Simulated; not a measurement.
# CH2 on Ag(100), ontop start, 2x2 cell: work function, bands and core levels

Aim: how the adsorbate changes the work function, the valence spectrum and the core levels in CH2 on Ag(100), ontop start, 2x2 cell. Spin–orbit coupling is left out of the bands throughout.

Program: an electronic-structure code. Level of theory: DFT, PBE, plane-wave PAW, scalar-relativistic; PAW set soft_1. Results are calculated unless marked as measured.

### 1. The starting structure

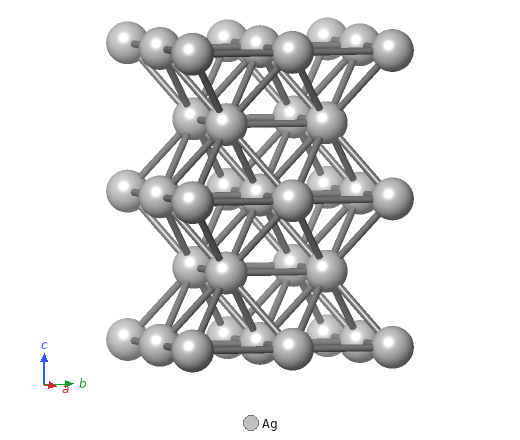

The cell as given, from the side, with the c axis up (silver light grey). 2×2×1 cells are drawn. Some periodic images of atoms are drawn too.

The cell holds 5 atoms: 5 Ag. Cell: a = 2.934 Å, b = 2.934 Å, c = 23.300 Å, α = 90.0°, β = 90.0°, γ = 90.0°. It derives from Ag. Vacuum lies along c.

### 2. The clean face

The clean face is the reference for what the added atoms change.

Input file input.yaml:

```yaml
crystal:
  lattice:
    - [2.9344931419, 0.0, 0.0]
    - [0.0, 2.9344931419, 0.0]
    - [0.0, 0.0, 23.3]
  atoms:
    - { symbol: Ag, position: [0.0, 0.0, 0.678111588] }
    - { symbol: Ag, position: [0.5, 0.5, 0.589055794] }
    - { symbol: Ag, position: [0.0, 0.0, 0.5] }
    - { symbol: Ag, position: [0.5, 0.5, 0.410944206] }
    - { symbol: Ag, position: [0.0, 0.0, 0.321888412] }
kpoints:
  mp_grid: { grid: [14, 14, 1] }
scf:
  occupations: { method: fermi_dirac, width: 0.05 }
  n_extra_bands: 12
hamiltonian:
  xc: pbe
  pseudopotentials: { kind: paw, paw: { folder: soft_1 } }
output:
  forces: true
  write_potential: true
  volumetric_format: []
  dos:
    projected: true
    de: 0.05
    e_range: [-30, 12]
    method: { smearing: { sigma: 0.1, scheme: gaussian } }
efield:
  axis: 3
  dipole_correction: true
relax:
  f_tol: 0.03
  max_steps: 50
  constraints: [{ sites: [2, 3, 4] }]
```

Launch:

```console
$ dft run input.yaml --threads 8 --pin off --max-ram 40960MiB --backend cuda --events-out ev --progress --plain --runs-dir out
```

Numbers of over 12 decimals in the logs are rounded to 6 here.

Output:

```text
The last accepted step is kept in <dir> (removed where the run ends without a failure and the disk answers)
scf.n_extra_bands = 12 over 48 filled bands (N_el = 95.0): the run solves 60 bands
Engine: dft, aarch64-unknown-linux-gnu
Pseudopotentials: kind: paw
Pseudopotential: Ag, paw, valence charge 19, recommended cutoff 420 eV (normal), soft_1/Ag.paw
Functional definition: PBE
  parameter kappa = 0.804
  parameter beta = 0.066725
  exchange = pbe_x(kappa = kappa, mu = beta*pi^2/3)
  correlation = pbe_c(beta = beta)
[...]
Crystal: 5 atoms, lattice volume = 200.642 Å³
Basis set: ecut = 420 eV, 3841 PW (Γ), exchange–correlation on 40×40×320 points (8 copies of the dense FFT grid, shifted against one another)
Bands: 60, of which v1, the nominal top of the filled ones, is band 48 counted from 1 (47 counted from 0)
Symmetry: 8 space group operations
k-points: 36 of 196
Non-local potential: Ag, projectors of the file, l = 0: 3, l = 1: 2, l = 2: 2, l = 3: 1
PAW form: soft (Blöchl's): semilocal exchange-correlation on the pseudo side does not see the compensation charge
PAW one-centre angular grid: Ag, 590 points (default); XC on 64 Gauss nodes
Initial density: superposition of atomic densities (neutral atoms: chi_scale 0, normalization atom)
Initial wavefunctions: pseudopotential atomic-orbital guess
[...]
Functional: x = pbe(κ = 0.804, μ = 0.219515), c = pbe(β = 0.066725)
SCF iter   1: F=—  HF=-37953.183457 eV  |F-HF|=—  |Δ(HF+E_count)|=         —  Δρ=4.00e-2  dr2=3.89e0  ethr=3.10e-3  p=0.000 e·Å  D=1.23e-13 V/Å  ΔV_dip=-0.00 eV  dr2_dipole=3.24e-8  V_vac-E_F(+/−)=4.58/4.58 eV  ⟨swp⟩=7.5  Hψ=8985  notcnv=0  defer=51
efield: sawtooth ramp at fractional position 0.9500 (placed from the atoms, in the widest stretch of the axis that holds none; the zero of the levels goes with the place), width 0.1000; the density the first Hamiltonian is built on has a dipole p = 0.000 e·Å; the dipole correction subtracts the counter field D = 1.23e-13 V/Å, which shifts the + side's vacuum level by -0.00 eV against the − side's; the planar-averaged density in the ramp window peaks in size at 4.0e-6 e/Å³
preconditioner: auto → LDOS  [metal: Δε(μ)=0.064 eV  Ē_g=9.620 eV  σ=0.050 eV  W_gap=0.28  n_scr=52 (ndim 8)  ℏωp=19.4 eV  f_vac=0.514  D(μ)=1.47/eV (n_scr^D=8)  β→1.0]
SCF iter   2: F=—  HF=-37954.016852 eV  |F-HF|=—  |Δ(HF+E_count)|=   8.33e-1  Δρ=5.86e-2  dr2=6.08e0  ethr=3.10e-3  p=0.000 e·Å  D=1.02e-5 V/Å  ΔV_dip=-0.00 eV  dr2_dipole=7.94e-9  V_vac-E_F(+/−)=4.14/4.14 eV  ⟨swp⟩=2.8  Hψ=4759  notcnv=0  defer=212
[...]
SCF iter   7: F=-37952.183808 eV  HF=-37952.183812 eV  |F-HF|=3.83e-6  |Δ(HF+E_count)|=   4.20e-8  Δρ=5.39e-5  dr2=5.67e-6  ethr=2.37e-8  p=-0.000 e·Å  D=-1.49e-7 V/Å  ΔV_dip=0.00 eV  dr2_dipole=2.45e-12  V_vac-E_F(+/−)=4.21/4.21 eV  ⟨swp⟩=17.0  Hψ=21181  notcnv=0
SCF 1 converged in 7 iterations: F = -37952.183808 eV  dr2 = 5.67e-6
  greatest PAW one-centre occupation: 1.001 electrons in one spin orbital (limit 2), on the Ag atom at site 2 (counted from 0), in its partial waves of l = 0
relax step   1: F+E_penalty+E_count = -37952.18380797 eV  Δ(F+E_penalty+E_count) = +0.000e0 eV  max|allowed force component| = 1.216e-1 eV/Å  Δτ_max = 0.0000 Å  (7 SCF iters, dr2 threshold 2.25e-5 eV, accepted)
[...]
iter 1 solved again at ethr=3.86e-6 eV; its pass at ethr=3.10e-3 eV (dr2=3.66e-3 eV) is discarded
SCF iter   1: F=—  HF=-37952.184616 eV  |F-HF|=—  |Δ(HF+E_count)|=         —  Δρ=9.64e-4  dr2=2.62e-3  ethr=3.86e-6  p=-0.000 e·Å  D=-3.68e-7 V/Å  ΔV_dip=0.00 eV  dr2_dipole=4.63e-4  V_vac-E_F(+/−)=4.20/4.20 eV  ⟨swp⟩=2.8  Hψ=6736  notcnv=0  defer=205
efield: sawtooth ramp at fractional position 0.9500 (handed on by an earlier solve), width 0.1000; the density the first Hamiltonian is built on has a dipole p = -0.000 e·Å; the dipole correction subtracts the counter field D = -3.68e-7 V/Å, which shifts the + side's vacuum level by +0.00 eV against the − side's; the planar-averaged density in the ramp window peaks in size at 2.6e-6 e/Å³
preconditioner: auto → LDOS  [metal: Δε(μ)=0.081 eV  Ē_g=9.940 eV  σ=0.050 eV  W_gap=0.36  n_scr=52 (ndim 8)  ℏωp=19.4 eV  f_vac=0.516  D(μ)=1.35/eV (n_scr^D=8)  β→1.0]
[...]
SCF 2 converged in 5 iterations: F = -37952.186455 eV  dr2 = 2.79e-7
relax step   2: F+E_penalty+E_count = -37952.18645461 eV  Δ(F+E_penalty+E_count) = -2.647e-3 eV  max|allowed force component| = 3.281e-2 eV/Å  Δτ_max = 0.0562 Å  (5 SCF iters, dr2 threshold 9.24e-7 eV, accepted)
[...]
SCF 3 converged in 5 iterations: F = -37952.186639 eV  dr2 = 1.94e-8
relax step   3: F+E_penalty+E_count = -37952.18663865 eV  Δ(F+E_penalty+E_count) = -1.840e-4 eV  max|allowed force component| = 1.191e-3 eV/Å  Δτ_max = 0.0120 Å  (5 SCF iters, accepted)
[...]
SCF converged after 5 iterations
Free energy (F): -37952.186639 eV
Harris-Foulkes:  -37952.186639 eV  (|F-HF|=4.69e-9)
Internal energy: -37952.175141 eV  (E = F + TS)
E sigma→0 (E₀):  -37952.180890 eV
Entropy (-TS):   -0.011498 eV (-2.300 meV/atom)
Fermi energy:    4.926562 eV
Dipole field:    D = 0.000539 V/Å  (p = 0.000597 e·Å, saw-weighted, corrected)
Work function:   Φ+ = 4.2009 eV   Φ− = 4.2135 eV
Levels:          The Fermi level and band energies are counted from a zero that moves with the ramp; work functions are not
--- Per-component energies (eV) ---
  E_band       = -2331.905696
  E_kinetic    = 2337.065254
  E_local      = -127535.177537  (includes V_loc(G=0)·N_el)
  E_nonlocal   = 159.676088
  E_hartree    = 63106.764669
  E_xc         = -792.419837
  E_vxc        = -1002.529152  (∫ρ·V_xc dr)
  E_paw        = -19779.150153  (= ΣΔE_a)
  E_vpaw       = -2504.464699  (= ΣTr[D̂ρ^β])
  E_aug_tail   = 0.001984  (compensation charges beyond the density's cutoff)
  E_efield     = 0.000000  (sawtooth field / dipole correction)
  E_vefield    = 0.000443  (∫n·V_field dr)
  E_ewald      = 44551.064392
  E_smearing   = -0.011498  (= −TS)
  E_closure    = -0.000000  (closes the sum)
  Σ components = -37952.186639   (vs F -37952.186639, Δ=0.00e0)
--- Forces (eV/Å), atoms counted from 1 ---
  atom   1  Ag     0.00000000     0.00000000    -0.00119142
  atom   2  Ag     0.00000000     0.00000000     0.00102651
  atom   3  Ag    -0.00000000     0.00000000    -0.00520815
  atom   4  Ag     0.00000000     0.00000000    -0.11523853
  atom   5  Ag     0.00000000     0.00000000     0.12068726
  max |Σ_I F_I| component: 7.57e-5 eV/Å
--- Band table (eV; the first three rows and the last of 36) ---
  k-point 0: bands = [... 44 lower, 1.9079, 1.9644, 2.0753, 2.0753, 3.1034, 5.1538, 6.3657, 8.8898, ... 8 higher]
  k-point 1: bands = [... 44 lower, 1.8620, 1.9140, 1.9379, 2.0859, 3.2950, 5.3089, 6.5670, 8.9774, ... 8 higher]
  k-point 2: bands = [... 44 lower, 1.8044, 1.9595, 2.0813, 2.1029, 3.7276, 5.7300, 7.1089, 9.2396, ... 8 higher]
  k-point 35: bands = [... 44 lower, 2.3845, 7.1060, 7.1060, 8.5245, 8.5245, 10.4185, 10.4185, 11.3530, ... 8 higher]
--- Relaxed structure (3 steps of the walk, 3 accepted, 0 SCFs on fresh bases) ---
  F+E_penalty+E_count = -37952.18663865 eV   max|allowed force component| = 1.191e-3 eV/Å
  atoms:
    - { symbol: Ag, position: [0, 0.0, 0.676213] }
    - { symbol: Ag, position: [0.5, 0.5, 0.589097] }
    - { symbol: Ag, position: [0.0, 0.0, 0.500000] }
    - { symbol: Ag, position: [0.5, 0.5, 0.410944] }
    - { symbol: Ag, position: [0.0, 0.0, 0.321888] }
```

It took 3.4 s on 1 × NVIDIA GB200 with 8 threads of Arm Neoverse V2, shared host; peak memory 1.3 GiB; 8.3 s of CPU time.

Step by step:

```
step  energy less that of the first step (eV)  largest force component (eV/Å)
   1                                   0.0000                          0.1216
   2                                  -0.0026                          0.0328
   3                                  -0.0028                          0.0012
```

Forces are held to the 8 operations that the run works with; a distortion that breaks them can't arise in this run.

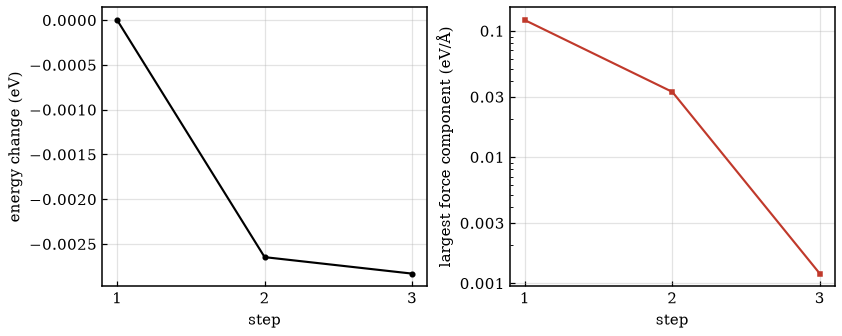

Energy and largest force along the relaxation.

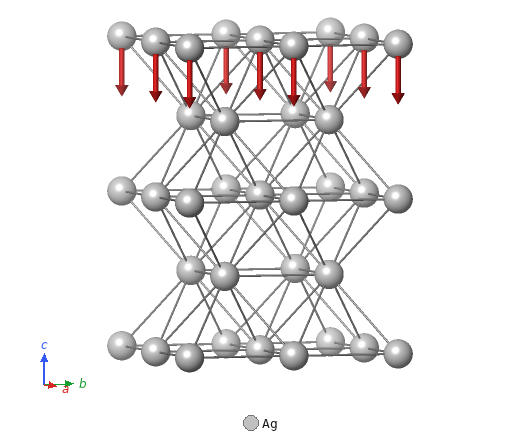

Displacements in the relaxation, exaggerated; the longest in the cell stands for 0.04 Å. 2×2×1 cells are drawn. Some periodic images of atoms are drawn too.

The atoms that moved most (Å):

```
atom     dx     dy      dz  length
 Ag1  0.000  0.000  -0.044   0.044
```

The relaxed structure:

```xyz
5
Lattice="2.9345 0.0000 0.0000 0.0000 2.9345 0.0000 0.0000 0.0000 23.3000" Properties=species:S:1:pos:R:3
Ag    0.0000    0.0000   15.7558
Ag    1.4672    1.4672   13.7260
Ag    0.0000    0.0000   11.6500
Ag    1.4672    1.4672    9.5750
Ag    0.0000    0.0000    7.5000
```

Numbers from this step:

```
free energy                                    : -37952.1866 eV
energy at zero smearing                        : -37952.1809 eV
smearing term TS                               : 0.01150 eV
Fermi energy                                   : 4.927 eV
symmetry operations                            : 8
zero of energy                                 : Fermi level
share of occupied states in no projected shell : 0.0098 of the occupied states in the window
DOS at the Fermi level                         : 1.367 states/eV/cell
work function, upper face                      : 4.201 eV
work function, lower face                      : 4.213 eV
```

The DOS has structure finer than the step of the table below, so its rows give means over 1 eV, whole bins alone (the curve runs from -8.88 to 7.92 eV). Peaks (eV: height): total -5.4: 17.2, -4.5: 19.0, -3.1: 20.7, 7.3: 4.78; Ag 4d -5.4: 15.5, -4.5: 18.5, -3.1: 20.3; Ag 5s -5.5: 1.68, -0.6: 1.25, 1.8: 1.13, 3.2: 1.22; Ag 5p* 3.9: 2.13, 5.4: 3.82, 6.4: 3.95, 7.4: 4.42.

* holds the states left over by the projection beside any projected weight of its own. The DOS by E, zero at the Fermi level; means over each step; values in states/eV/cell:

```
E (eV)  total    Ag 4d  Ag 5s   Ag 5p*
    -8      0        0      0        0
    -7  0.224  0.00430  0.217  0.00175
    -6   5.83     4.68   1.13   0.0258
    -5   14.7     13.8  0.820    0.100
    -4   17.6     17.1  0.469    0.112
    -3   13.5     13.0  0.440   0.0423
    -2   1.11    0.436  0.629   0.0414
    -1   1.32    0.297  0.896    0.123
     0   1.46    0.201  0.892    0.364
     1   1.56    0.127  0.815    0.620
     2   1.47   0.0686  0.539    0.863
     3   1.99   0.0876  0.859     1.05
     4   1.81   0.0436  0.486     1.28
     5   2.80   0.0468  0.438     2.31
     6   2.67   0.0237  0.289     2.36
     7   3.35   0.0225  0.361     2.96
```

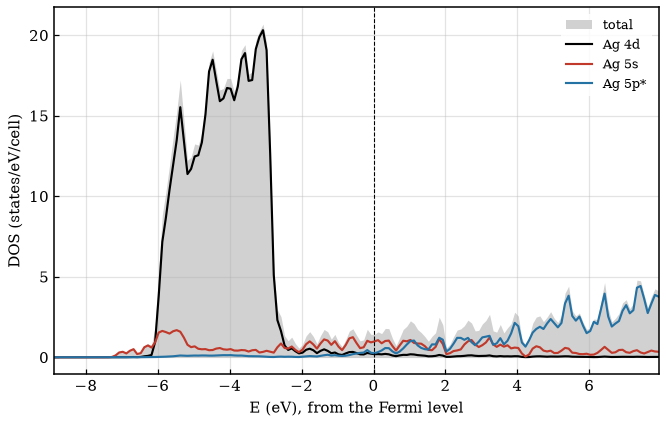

DOS, plotted against E.

Maxima picked by a test of local sharpness, so broad peaks and shoulders can be missing; peaks within 0.45 eV of a curve's cut are left out. Valence peaks, by row:

```
photon energy (eV)  binding energy (eV)  height (% of the maximum within 13 eV)  main shell  its share (%)
              21.2                  3.5                                     100       Ag 4d          99.87
               150                 3.55                                     100       Ag 4d          96.86
              1487                 3.45                                     100       Ag 4d          99.56
              9252                  3.5                                     100       Ag 4d           93.4
              9252                  1.4                                   16.16       Ag 5s          79.33
```

The planar mean, electrostatic potential oscillates, so the rows of the table below give means over windows of 2.04 Å about each position, cut where the curve ends. Its maxima inside the range that stand out by 2 % of the span (Å: eV): 8.6: -0.653, 10.6: -0.548, 12.7: -0.550, 14.7: -0.994. Its minima: 7.4: -7.76, 9.5: -7.94, 11.7: -7.86, 13.8: -7.97, 15.7: -7.78.

From the Fermi level. The planar mean, electrostatic potential by z; means over each step:

```
z (Å)  planar mean, electrostatic potential (eV)
 1.02                                       4.21
 3.06                                       4.21
 5.10                                       4.01
 7.14                                      -4.16
 9.18                                      -5.21
11.22                                      -5.17
13.26                                      -5.22
15.30                                      -5.29
17.34                                       2.33
19.38                                       4.19
21.42                                       4.20
```

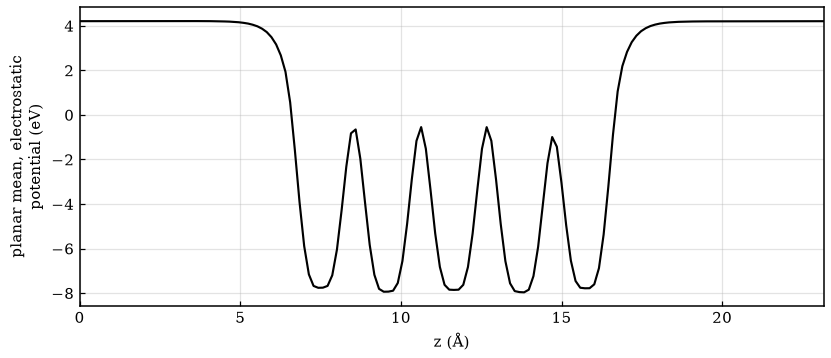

Planar mean, electrostatic potential, plotted against z.

The spectra weight each projected shell by its atomic cross section (Dirac–Hartree–Slater) and angular factor, for linear light with the analyser at 0° from the polarisation. Broadening, on top of any smearing of the DOS itself: a Gaussian of 0.6 eV and a Lorentzian of 0.05 eV plus 0.03 times the binding energy (full widths), Fermi edge at 300 K. Each atom is damped by exp[−depth/(λ cos θ)], θ = 75° from the normal, λ from the universal curve. Curves are cut 10 eV under the photon energy, above any shell that the free atom's threshold puts out of reach, or at the lower edge of the window: 8.9 eV at 21.2 eV, 8.9 eV at 150 eV, 8.9 eV at 1486.7 eV and 8.9 eV at 9251.7 eV. Dipole terms alone, which is rough above 3 keV; no background, satellites or final-state effects.

How the area divides among the shells (%):

```
shell  21.2 eV  150 eV  1486.7 eV  9251.7 eV
Ag 5s      0.2    11.6        1.7       22.0
Ag 4d     99.6    88.3       98.2       77.7
```

At the Fermi level the DOS is 1.37 states/eV a cell.

(Continued in part 2 of 4.)

[Logs are printed without paths, hosts, clocks, repeated set-up lines and the standing remarks that a program may print on its own settings, such as how far it seeks lower states.]

[Hosts, paths, dates, database ids (printed as entryN), source tags and the programs' standing remarks are cut or masked in the printed files.]

[Maps of the electrostatic potential energy from the program leave out the sawtooth potential of an applied field or a dipole correction, so their vacuum need not be flat; work functions include it.]
